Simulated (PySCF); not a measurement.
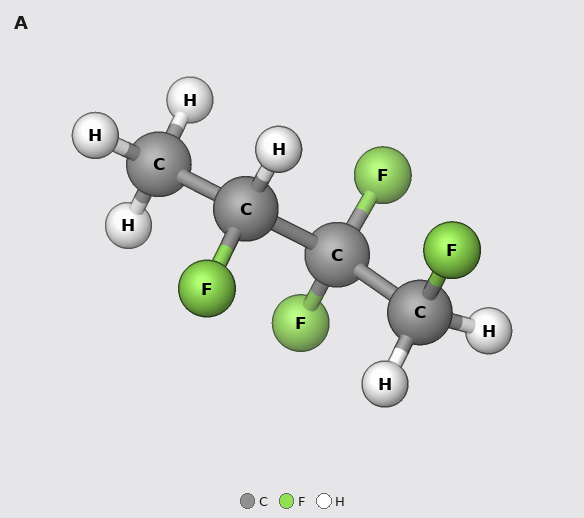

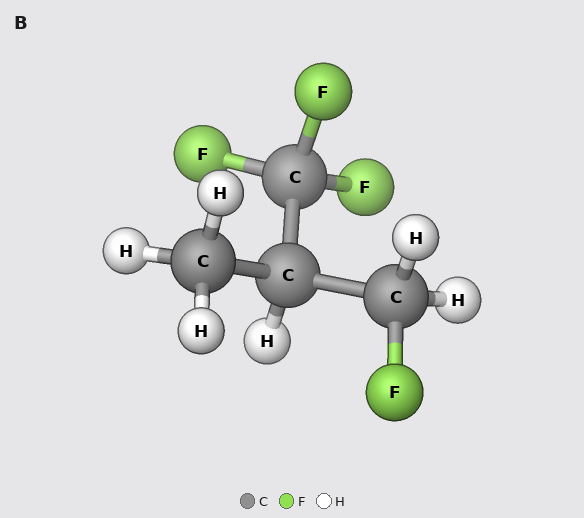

2 stationary structures of one formula. Geometries: GFN2-xTB. Electronic energies: CAM-B3LYP/def2-SVPD (PySCF 2.14.0), without zero-point energy. No frequency run is at hand to confirm each as a minimum. Each is one conformer, not always the lowest.

> Rank them by energy, lowest first.

B is lowest; A lies 9.2 kcal/mol above it. A is `C[C@@H](F)C(F)(F)CF`, B is `C[C@H](CF)C(F)(F)F`.

Run times: of two timed runs behind this (TDDFT CAM-B3LYP/def2-SVPD), the shorter took 1.7 min of wall time and the longer 1.8 min, on one thread of Arm Neoverse N1. Shared hosts.
